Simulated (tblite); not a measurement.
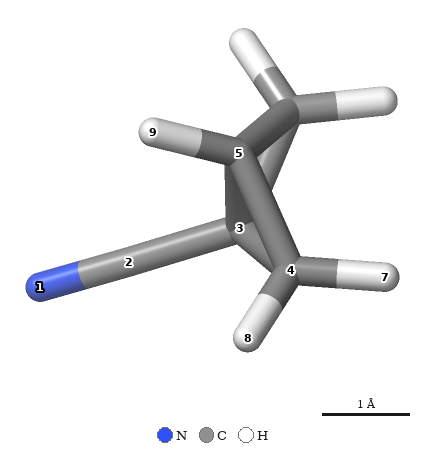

C₅H₅N, before the relaxation. Style: stick. Shown at a tilt.

Level of theory: GFN2-xTB geometry optimisation, gas phase (tblite).

```xyz
11

N    -2.2822    0.9019   -3.4254
C    -1.8355    0.3127   -2.5520
C    -1.2519   -0.4216   -1.4513
C    -1.6478   -0.2871   -0.0345
C    -0.4060    0.3915   -0.4612
C     0.1760   -0.7181   -1.2681
H    -1.5597   -1.1643    0.6102
H    -2.4982    0.3250    0.2341
H    -0.3215    1.4385   -0.7095
H     0.4556   -1.6358   -0.7514
H     0.8711   -0.4630   -2.0626
```

Where does the relaxation end?

Answer. The largest move after the best rigid fit is that of H9, 0.48 Å. Largest moves by element: H 0.48 Å, N 0.38 Å, C 0.22 Å. Near-neighbour distances that change, for instance: C2–C3 1.446 → 1.390 Å, C3–C6 1.470 → 1.508 Å, C3–C5 1.535 → 1.504 Å, C3–C4 1.477 → 1.508 Å. Among the angles between lasting bonds that change: C2–C3–C5 116.4° → 134.6°, C3–C5–H9 114.1° → 131.6°, C2–C3–C4 125.1° → 131.9°. After 36 geometry steps the energy has fallen by 6.21 kcal/mol.

Final geometry:

```xyz
11

N    -2.4554    0.6008   -3.5694
C    -1.8995    0.2494   -2.6279
C    -1.2386   -0.2098   -1.4944
C    -1.6398   -0.2480   -0.0416
C    -0.3758    0.4307   -0.4422
C     0.1789   -0.6735   -1.2740
H    -1.5831   -1.2025    0.4693
H    -2.4752    0.3668    0.2693
H    -0.0503    1.4405   -0.3101
H     0.3232   -1.6484   -0.8224
H     0.9155   -0.4262   -2.0283
```

The end point in the same view:

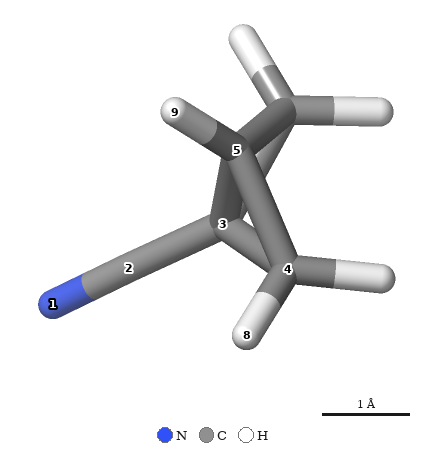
